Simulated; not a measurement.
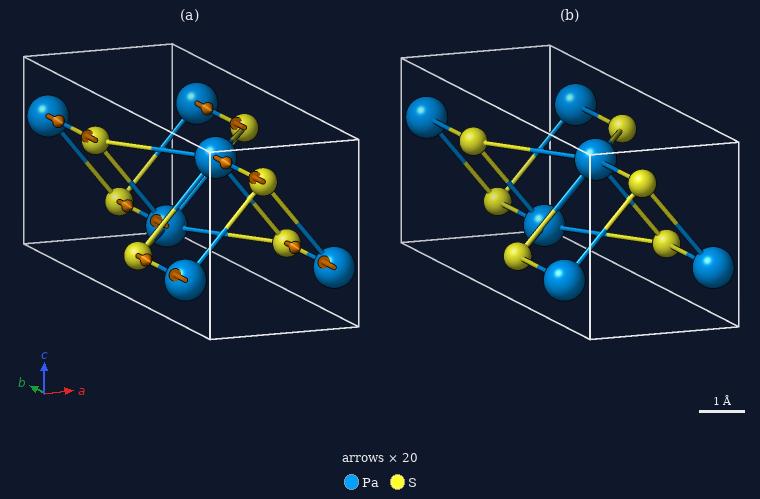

The structure of crystalline PaS (built on the CrB type) before (left) and after (right) a relaxation, at one scale. The orange arrows give the displacements (the part carried along by the change of the cell is left out), 20 times their true length.

A ball-and-stick model of the conventional cell (2 times the calculation's cell), seen slightly off an axis. Lengths and directions refer to the drawn axes.

Case: volume × 1.040.

The calculation used an electronic-structure code, DFT PBE, scalar-relativistic, plane waves, PAW.

Input
```yaml
crystal:
  lattice:
    - [1.7941247998, -5.5143691656, 0.0]
    - [1.7941247998, 5.5143691656, 0.0]
    - [0.0, 0.0, 4.2766488553]
  atoms:
    - { symbol: Pa, position: [0.8684725818, 0.1315274182, 0.25], spin: 0.05 }
    - { symbol: Pa, position: [0.1315274182, 0.8684725818, 0.75], spin: 0.05 }
    - { symbol: S, position: [0.6135833309, 0.3864166691, 0.25] }
    - { symbol: S, position: [0.3864166691, 0.6135833309, 0.75] }
basis:
  ecutwfc: 420
  ecutrho_ratio: 4
kpoints:
  mp_grid: { grid: [10, 10, 8] }
hamiltonian:
  xc: pbe
scf:
  occupations: { method: gaussian, width: 0.05 }
output:
  forces: true
  stress: true
  eigenvalues: true
  populations: true
  write_density: true
  write_potential: true
  elf: true
  volumetric_format: npy
magnetization:
  spin_polarized: true
relax:
  f_tol: 0.01
  max_steps: 40
  cell: { stress_tol: 0.1, fix: [volume] }
```

Launched with:
```bash
dft run input.yaml --threads 2 --pin off --max-ram 3072MiB --backend cpu --events-out ev --progress --plain --runs-dir out
```

**Summarise the run.**

The run was cut off at its time limit before the relaxation converged, so the last structure is only a point on the way. After 1 geometry step the energy has fallen by 0.9 meV per atom. Largest force component: 0.098 eV/Å at the start, 0.21 eV/Å at the end. Pressure: −4.62 GPa at the start and −3.12 GPa at the end. The largest moves relative to the cell, 0.044 Å, are those of Pa1 and Pa2. Pa2 goes along −b. Largest moves by element: Pa 0.044 Å, S 0.038 Å. The drawn cell changes at constant volume: a 3.588 → 3.592 Å (+0.1 %), b 11.029 → 11.177 Å (+1.3 %), c 4.277 → 4.216 Å (−1.4 %). Near-neighbour distances that change, for instance: Pa1–S3 3.244 → 3.345 Å, Pa1–S3 (another image) 2.811 → 2.767 Å, Pa1–S4 2.798 → 2.777 Å. The space group stays Cmcm (No. 63). The program noted that the starting moments weren't kept. Cost: 110 s on 2 threads of Arm Neoverse V1, with other jobs on the host, peak memory 0.94 GiB.
